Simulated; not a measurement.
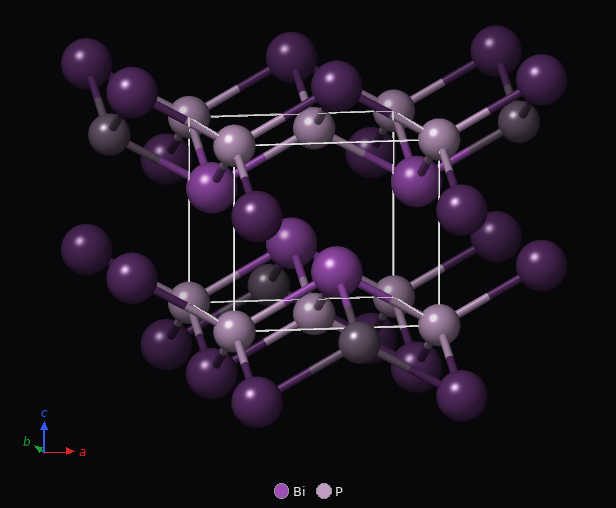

The structure above is drawn in ball-and-stick style and viewed slightly off an axis. The wireframe shows the conventional unit cell. Bonded atoms from the next cells complete the picture, in fainter colours.

BiP, space group P4/nmm (No. 129), a = 4.929 Å, b = 4.929 Å, c = 4.407 Å, α = 90.00°, β = 90.00°, γ = 90.00°. The cell started as a structure type filled with these elements by a generator (whether the compound takes this form wasn't checked). Earlier steps of the study, as a rule a relaxation of our own, may have changed the cell and positions, so they can lie some per cent off the listed ones. It was the input of a calculation with the program.

This one geometry was computed with an electronic-structure code (DFT, plane waves, PAW) at four levels of theory: LDA, PBEsol, PBE with spin-orbit coupling and r2SCAN.

Q: Which level gives the highest pressure at this volume, and what does that say about its equilibrium volume?

A: Highest: PBE with spin-orbit coupling (0.7 GPa), which points to the largest equilibrium volume. Lowest, with the smallest volume: LDA (-3.8 GPa). Levels within 0.5 GPa of each other can't be told apart.

Q: How does the band gap change with the level of theory?

A: All levels give a metal, though semilocal functionals underestimate gaps and can close a small one.

Q: Collect the results in a table.

A:
| level | cutoff (eV) | k-mesh of the run's cell | gap (eV) | pressure (GPa) |
| --- | --- | --- | --- | --- |
| LDA | 420 | 8×8×8 | metal | -3.8 |
| PBEsol | 420 | 8×8×8 | metal | -2.7 |
| PBE with spin-orbit coupling | 420 | 8×8×8 | metal | 0.7 |
| r2SCAN | 500 | 8×8×8 | metal | -0.9 |

Gaps are taken on the k-mesh, the band path or extra points of each run.

Wall-clock times with 4 atoms in the input: LDA single point, 5.4 s; PBEsol single point, 5.4 s; r2SCAN single point, 14 s; PBE single point with spin-orbit coupling, 41 s. They ran on 2 threads of Arm Neoverse V2. Launch command: `dft run input.yaml --threads 2 --pin off --max-ram 2662MiB --backend cpu --events-out ev --progress --plain --runs-dir out`. Each time covers all that its run computed. The hosts were shared, so the times are rough. The program was a development build.
